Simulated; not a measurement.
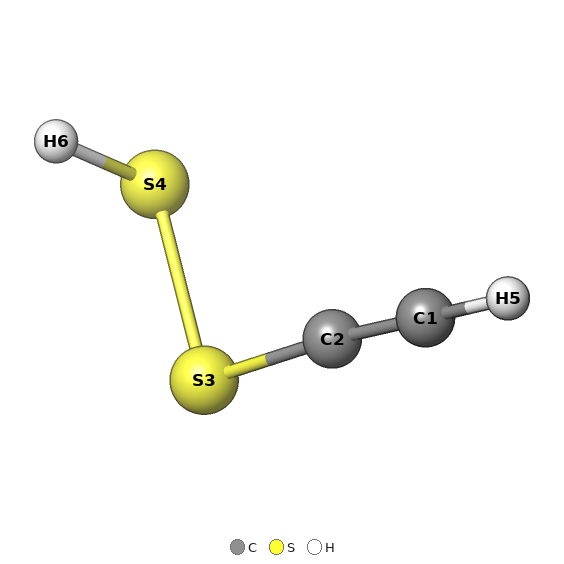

Atoms carry their numbers in the input. Computed geometry: PBE-D4/def2-SVP optimisation. No frequency run is at hand to confirm it as a minimum.

List the bonds and their lengths.

```csv
bond,length (Å)
C1–C2,1.230
C1–H5,1.081
C2–S3,1.689
S3–S4,2.118
S4–H6,1.368
```

Run time: the calculation behind this (6 atoms in its input) took 12 s on 2 threads of Arm Neoverse V1. The host was shared, so the time is rough. The program was a development build.
